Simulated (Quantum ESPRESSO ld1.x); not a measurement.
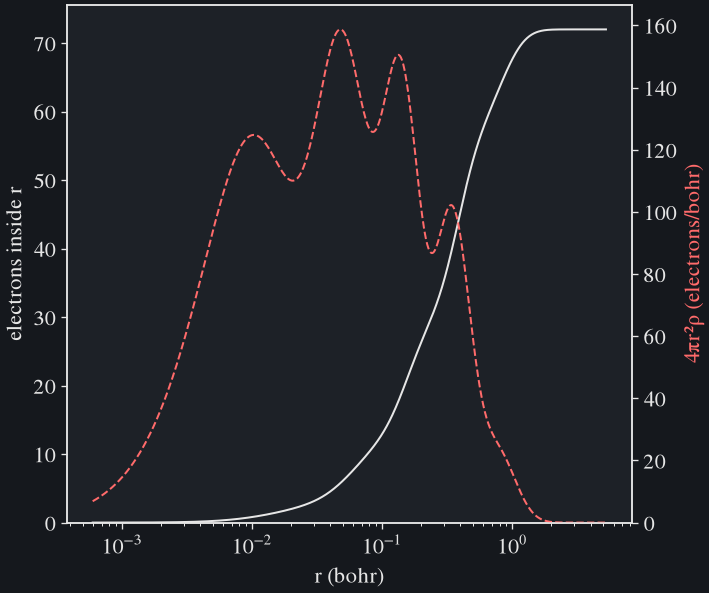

Po¹²⁺ (Z = 84, 72 electrons) in the configuration [Xe] 4f14 5d4 (open shells shared over both j by 2j + 1). Computed with Quantum ESPRESSO ld1.x 7.5: Dirac Kohn-Sham, BLYP, spin-unpolarised, spherical densities, point nucleus.

The plot shows the number of electrons inside radius r (solid) and the radial density 4πr²ρ (dashed).

### Describe it and give its main numbers.

The count levels off at 72 electrons. Half of them lie within 0.305 bohr, 90 % within 0.852 bohr and 99 % within 1.42 bohr. The radial density has minima at 0.0205, 0.0852 and 0.241 bohr, where the count stands at 2.0, 11.0 and 30.1; these part the shells that the density resolves.

The run behind this took 1.6 s of wall time on one thread (processor not recorded).
